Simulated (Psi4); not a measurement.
# CH$_{4}$FOSn: single-point calculation

- system: CH$_{4}$FOSn, multiplicity 2
- method: PBE/def2-SVP, UKS, dispersion D3(BJ), core potentials def2 (Psi4 1.11)

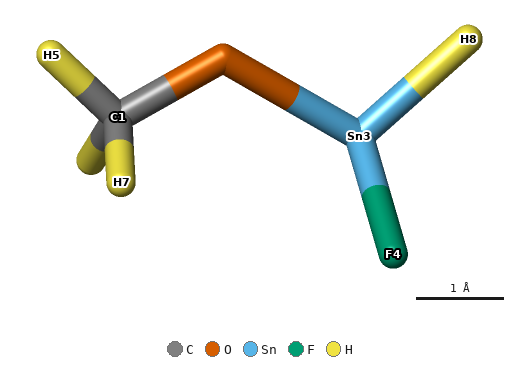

*The input geometry (stick view, seen at a tilt; atoms are numbered from 1 in the order of the input). Sticks mark near contacts.*

**Input (ch4fosn.py)**
```python
import psi4
from rdkit import Chem

psi4.set_memory(1600000000)
psi4.set_num_threads(1)
psi4.set_output_file('run.log', False)

rd = Chem.SDMolSupplier('ch4fosn.sdf', removeHs=False, sanitize=False)[0]
xyz = rd.GetConformer().GetPositions()
atoms = '\n'.join(f'{a.GetSymbol()} {x:.4f} {y:.4f} {z:.4f}' for a, (x, y, z) in zip(rd.GetAtoms(), xyz))
geom = psi4.geometry('0 2\n' + atoms + '\nsymmetry c1')

options = {'reference': 'uks'}
psi4.set_options(options)

e = psi4.energy("pbe-d3(bj)/def2-SVP")
print(f'total energy {e:.8f} hartree = {e * 27.211386:.5f} eV')
```

**File ch4fosn.sdf**
```

     RDKit          3D

  8  7  0  0  0  0  0  0  0  0999 V2000
    0.5185    1.3729    0.0701 C   0  0  0  0  0  0  0  0  0  0  0  0
    0.8680    0.0818   -0.3738 O   0  0  0  0  0  0  0  0  0  0  0  0
   -0.3995   -1.3884   -0.2438 Sn  0  0  0  0  0  3  0  0  0  0  0  0
   -0.6974   -1.6294    1.6405 F   0  0  0  0  0  0  0  0  0  0  0  0
    1.3133    2.0605   -0.2311 H   0  0  0  0  0  0  0  0  0  0  0  0
   -0.4206    1.7317   -0.3734 H   0  0  0  0  0  0  0  0  0  0  0  0
    0.4221    1.4182    1.1609 H   0  0  0  0  0  0  0  0  0  0  0  0
    0.3999   -2.7691   -0.8064 H   0  0  0  0  0  0  0  0  0  0  0  0
  2  1  1  0
  3  2  1  0
  4  3  1  0
  5  1  1  0
  6  1  1  0
  7  1  1  0
  8  3  1  0
M  RAD  1   3   2
M  END
$$$$
```

Machine: 1 thread of Intel Xeon @ 2.50GHz (Skylake/Cascade Lake), 176 GiB of memory available, shared host.

Launch command:
```bash
python ch4fosn.py
```

**Log**
```
h
    h
    h

    -----------------------------------------------------------------------

    Memory:     1.5 GiB
    Threads:    1
                ecpint, einsums, f̶o̶r̶t̶e̶, gauxc, gcp, g̶d̶m̶a̶, geometric, g̶p̶u̶_̶d̶f̶c̶c̶,
                i̶n̶t̶e̶g̶r̶a̶t̶o̶r̶x̶x̶, i̶p̶i̶, libefp, m̶d̶i̶, m̶p̶2̶d̶, m̶r̶c̶c̶, ooo,
                o̶p̶e̶n̶f̶e̶r̶m̶i̶o̶n̶p̶s̶i̶4̶, pcmsolver, p̶s̶i̶4̶f̶o̶c̶k̶c̶i̶, p̶s̶i̶x̶a̶s̶,
                p̶y̶e̶i̶n̶s̶u̶m̶s̶, r̶e̶s̶p̶, s̶i̶m̶i̶n̶t̶, s̶n̶s̶m̶p̶2̶,
                v̶2̶r̶d̶m̶_̶c̶a̶s̶s̶c̶f̶

   => Loading Basis Set <=

    Name: DEF2-SVP
    Role: ORBITAL
    Keyword: BASIS

    !!!  WARNING: ECP capability is in beta. Please check occupations closely.  !!!

   => PBE-D3(BJ): Empirical Dispersion <=

        s6 =       1.000000
        s8 =       0.787500
        a1 =       0.428900
        a2 =       4.440700

         ---------------------------------------------------------
                                   SCF
                              UKS Reference
                        1 Threads,   1525 MiB Core
         ---------------------------------------------------------

  ==> Geometry <==

    Molecular point group: c1
    Full point group: C1

    Geometry (in Angstrom), charge = 0, multiplicity = 2:

       Center              X                  Y                   Z               Mass
    ------------   -----------------  -----------------  -----------------  -----------------
         C            0.748520733726     2.409511036612     0.090312929259    12.000000000000
         O            1.098020733726     1.118411036612    -0.353587070741    15.994914619570
         SN          -0.169479266274    -0.351788963388    -0.223587070741   119.902201630000
         F           -0.467379266274    -0.592788963388     1.660712929259    18.998403162730
         H            1.543320733726     3.097111036612    -0.210887070741     1.007825032230
         H           -0.190579266274     2.768311036612    -0.353187070741     1.007825032230
         H            0.652120733726     2.454811036612     1.181112929259     1.007825032230
         H            0.629920733726    -1.732488963388    -0.786187070741     1.007825032230

  Running in c1 symmetry.

  Rotational constants: A =      0.23977  B =      0.09625  C =      0.07361 [cm^-1]
  Rotational constants: A =   7188.15569  B =   2885.51534  C =   2206.71029 [MHz]
  Nuclear repulsion =  205.405728178645717

  Charge       = 0
  Multiplicity = 2
  Electrons    = 49
  Nalpha       = 25
  Nbeta        = 24

  ==> Algorithm <==

  SCF Algorithm Type is DF.
  DIIS enabled.
  MOM disabled.
  Fractional occupation disabled.
  Guess Type is SAD.
  Energy threshold   = 1.00e-06
  Density threshold  = 1.00e-06
  Integral threshold = 1.00e-12

  ==> Primary Basis <==

  Basis Set: DEF2-SVP
    Blend: DEF2-SVP
    Number of shells: 40
    Number of basis functions: 88
    Number of Cartesian functions: 93
    Spherical Harmonics?: true
    Max angular momentum: 2

  Core potential: DEF2-SVP
    Number of shells: 4
    Number of ECP primitives: 18
    Number of ECP core electrons: 28
    Max angular momentum: 3

  ==> DFT Potential <==

   => LibXC <=

    Version 7.1.2

   => Composite Functional: PBE-D3BJ2B <=

    PBE GGA Exchange-Correlation Functional

    Deriv               =              1
    GGA                 =           TRUE
    Meta                =          FALSE

    Exchange Hybrid     =          FALSE
    MP2 Hybrid          =          FALSE

   => Exchange Functionals <=

    1.0000     XC_GGA_X_PBE

   => Correlation Functionals <=

    1.0000     XC_GGA_C_PBE

   => LibXC Density Thresholds  <==

    XC_GGA_C_PBE:  1.00E-12
    XC_GGA_X_PBE:  1.00E-15

   => Molecular Quadrature <=

    Radial Scheme          =       TREUTLER
    Pruning Scheme         =           NONE
    Nuclear Scheme         =       TREUTLER

    Blocking Scheme        =         OCTREE
    BS radius alpha        =              1
    Pruning alpha          =              1
    Radial Points          =             75
    Spherical Points       =            302
    Total Points           =         173112
    Total Blocks           =           1349
    Max Points             =            256
    Max Functions          =             87
    Weights Tolerance      =       1.00E-15

   => Loading Basis Set <=

    Name: (DEF2-SVP AUX)
    Role: JKFIT
    Keyword: DF_BASIS_SCF

  ==> Integral Setup <==

  DFHelper Memory: AOs need 0.033 GiB; user supplied 0.789 GiB.
  SCF_SUBTYPE=INCORE selected. In-core MEM_DF algorithm will be used.
  Using in-core AOs.

  ==> MemDFJK: Density-Fitted J/K Matrices <==

    J tasked:                   Yes
    K tasked:                    No
    wK tasked:                   No
    Memory [MiB]:               807
    Algorithm:                 Core
    Schwarz Cutoff:           1E-12
    Mask sparsity (%):       2.6085
    Fitting Condition:        1E-10

   => Auxiliary Basis Set <=

  Basis Set: (DEF2-SVP AUX)
    Blend: DEF2-UNIVERSAL-JKFIT
    Number of shells: 145
    Number of basis functions: 519
    Number of Cartesian functions: 664
    Spherical Harmonics?: true
    Max angular momentum: 5

  Cached 100.0% of DFT collocation blocks in 0.329 [GiB].

  Minimum eigenvalue in the overlap matrix is 1.1703152053E-02.
  Reciprocal condition number of the overlap matrix is 2.2789666164E-03.
    Using symmetric orthogonalization.

  ==> Pre-Iterations <==

  SCF Guess: Superposition of Atomic Densities via on-the-fly atomic UHF (no occupation information).

   -------------------------
    Irrep   Nso     Nmo
   -------------------------
     A         88      88
   -------------------------
    Total      88      88
   -------------------------

  ==> Iterations <==

                           Total Energy        Delta E     RMS |[F,P]|

   @DF-UKS iter SAD:  -427.89860803136986   -4.27899e+02   0.00000e+00
   @DF-UKS iter   1:  -429.11123534828812   -1.21263e+00   1.00049e-02 ADIIS/DIIS
   @DF-UKS iter   2:  -426.50572908623462    2.60551e+00   2.64896e-02 ADIIS/DIIS
   @DF-UKS iter   3:  -429.32696266679301   -2.82123e+00   6.39629e-03 ADIIS/DIIS
   @DF-UKS iter   4:  -429.40127512850620   -7.43125e-02   4.52583e-03 ADIIS/DIIS
   @DF-UKS iter   5:  -429.45861213255159   -5.73370e-02   1.16161e-03 ADIIS/DIIS
   @DF-UKS iter   6:  -429.46225086788058   -3.63874e-03   3.89662e-04 ADIIS/DIIS
   @DF-UKS iter   7:  -429.46286888940313   -6.18022e-04   8.94354e-05 DIIS
   @DF-UKS iter   8:  -429.46289765286565   -2.87635e-05   1.99885e-05 DIIS
   @DF-UKS iter   9:  -429.46289942152083   -1.76866e-06   2.83673e-06 DIIS
   @DF-UKS iter  10:  -429.46289945498478   -3.34639e-08   1.45742e-06 DIIS
   @DF-UKS iter  11:  -429.46289946597278   -1.09880e-08   3.92128e-07 DIIS
  Energy and wave function converged.

  ==> Post-Iterations <==

   Electrons on quadrature grid:
      Nalpha   =   25.0000144307 ; deviation = 1.443e-05
      Nbeta    =   24.0000154829 ; deviation = 1.548e-05
      Ntotal   =   49.0000299136 ; deviation = 2.991e-05

   @Spin Contamination Metric:   1.801974699E-03
   @S^2 Expected:                7.500000000E-01
   @S^2 Observed:                7.518019747E-01
   @S   Expected:                5.000000000E-01
   @S   Observed:                5.000000000E-01

    Orbital Energies [Eh]
    ---------------------

    Alpha Occupied:

       1A    -24.208374     2A    -18.765343     3A     -9.942949
       4A     -4.912575     5A     -3.295095     6A     -3.293843
       7A     -3.292114     8A     -1.020766     9A     -0.976915
      10A     -0.959185    11A     -0.957630    12A     -0.956324
      13A     -0.931422    14A     -0.884531    15A     -0.602769
      16A     -0.476413    17A     -0.401996    18A     -0.397362
      19A     -0.385875    20A     -0.338924    21A     -0.313176
      22A     -0.305422    23A     -0.270540    24A     -0.241142
      25A     -0.196083

    Alpha Virtual:

      26A     -0.029574    27A     -0.022082    28A      0.021639
      29A      0.071617    30A      0.103270    31A      0.115692
      32A      0.122100    33A      0.156831    34A      0.195960
      35A      0.240440    36A      0.247539    37A      0.302685
      38A      0.318510    39A      0.368133    40A      0.417107
      41A      0.427964    42A      0.441899    43A      0.511826
      44A      0.558018    45A      0.604086    46A      0.609608
      47A      0.616545    48A      0.673504    49A      0.755492
      50A      0.932314    51A      0.955994    52A      1.077546
      53A      1.174892    54A      1.183265    55A      1.201153
      56A      1.250034    57A      1.334606    58A      1.412046
      59A      1.446226    60A      1.459066    61A      1.508940
      62A      1.620690    63A      1.656856    64A      1.686567
      65A      1.736473    66A      1.788120    67A      1.797477
      68A      1.823959    69A      2.134264    70A      2.242420
      71A      2.257496    72A      2.541500    73A      2.573266
      74A      2.582657    75A      2.736475    76A      2.809513
      77A      2.927744    78A      2.942953    79A      3.019281
      80A      3.024098    81A      3.031276    82A      3.047496
      83A      3.125296    84A      3.240513    85A     14.418844
      86A     14.934120    87A     15.223488    88A     51.752015

    Beta Occupied:

       1A    -24.205889     2A    -18.761342     3A     -9.943069
       4A     -4.911219     5A     -3.293139     6A     -3.292354
       7A     -3.291143     8A     -1.016794     9A     -0.973166
      10A     -0.955230    11A     -0.954564    12A     -0.953820
      13A     -0.927291    14A     -0.878340    15A     -0.600937
      16A     -0.467776    17A     -0.397128    18A     -0.395868
      19A     -0.379999    20A     -0.327848    21A     -0.306853
      22A     -0.301291    23A     -0.258479    24A     -0.236572

    Beta Virtual:

      25A     -0.160023    26A     -0.018479    27A     -0.010742
      28A      0.035753    29A      0.079790    30A      0.104658
      31A      0.117207    32A      0.128542    33A      0.161306
      34A      0.213586    35A      0.247411    36A      0.259004
      37A      0.317740    38A      0.336324    39A      0.386853
      40A      0.427779    41A      0.435305    42A      0.446975
      43A      0.519713    44A      0.564449    45A      0.605532
      46A      0.610382    47A      0.618142    48A      0.692714
      49A      0.760340    50A      0.937490    51A      0.962538
      52A      1.082897    53A      1.177048    54A      1.191073
      55A      1.205168    56A      1.254082    57A      1.343828
      58A      1.421223    59A      1.457087    60A      1.474095
      61A      1.526406    62A      1.628652    63A      1.657989
      64A      1.688366    65A      1.739689    66A      1.795398
      67A      1.801192    68A      1.838838    69A      2.135357
      70A      2.243936    71A      2.258837    72A      2.552056
      73A      2.575398    74A      2.590876    75A      2.740123
      76A      2.814023    77A      2.932331    78A      2.946176
      79A      3.022865    80A      3.028149    81A      3.038086
      82A      3.051013    83A      3.130736    84A      3.244947
      85A     14.426350    86A     14.936557    87A     15.226257
      88A     51.753747

    Final Occupation by Irrep:
              A
    DOCC [    24 ]
    SOCC [     1 ]
    NA   [    25 ]
    NB   [    24 ]

  @DF-UKS Final Energy:  -429.46289946597278

   => Energetics <=

    Nuclear Repulsion Energy =            205.4057281786457168
    One-Electron Energy =               -1082.3997509174446350
    Two-Electron Energy =                 491.3592919880572936
    DFT Exchange-Correlation Energy =     -43.8233564106850579
    Empirical Dispersion Energy =          -0.0048123045461471
    VV10 Nonlocal Energy =                  0.0000000000000000
    Total Energy =                       -429.4628994659727823

  UHF NO Occupations:
  HONO-2 :   23  A 1.9998274
  HONO-1 :   24  A 1.9994121
  HONO-0 :   25  A 1.0000000
  LUNO+0 :   26  A 0.0005879
  LUNO+1 :   27  A 0.0001726
  LUNO+2 :   28  A 0.0000449
  LUNO+3 :   29  A 0.0000364

Computation Completed

Properties will be evaluated at   0.000000,   0.000000,   0.000000 [a0]

Properties computed using the SCF density matrix

 Multipole Moments:

 ------------------------------------------------------------------------------------
     Multipole            Electronic (a.u.)      Nuclear  (a.u.)        Total (a.u.)
 ------------------------------------------------------------------------------------

 L = 1.  Multiply by 2.5417464519 to convert [e a0] to [Debye]
 Dipole X            :        -15.3246476           15.0707850           -0.2538626
 Dipole Y            :        -31.6920140           31.9697078            0.2776938
 Dipole Z            :        -14.9748870           14.3081247           -0.6667623
 Magnitude           :                                                    0.7655926

 ------------------------------------------------------------------------------------

	total time  =         13 seconds =       0.22 minutes
```

**Standard output**
```
total energy -429.46289947 hartree = -11686.28073 eV
```

**Results in brief**

| quantity | value |
| --- | --- |
| outcome | converged |
| total energy | −429.462899 hartree |
| dispersion energy | −0.004812 hartree |
| basis functions | 88 |
| ⟨S²⟩ | 0.752 |
| dipole moment | 1.95 D |
| wall time | 16 s |
| peak memory | 0.63 GiB |
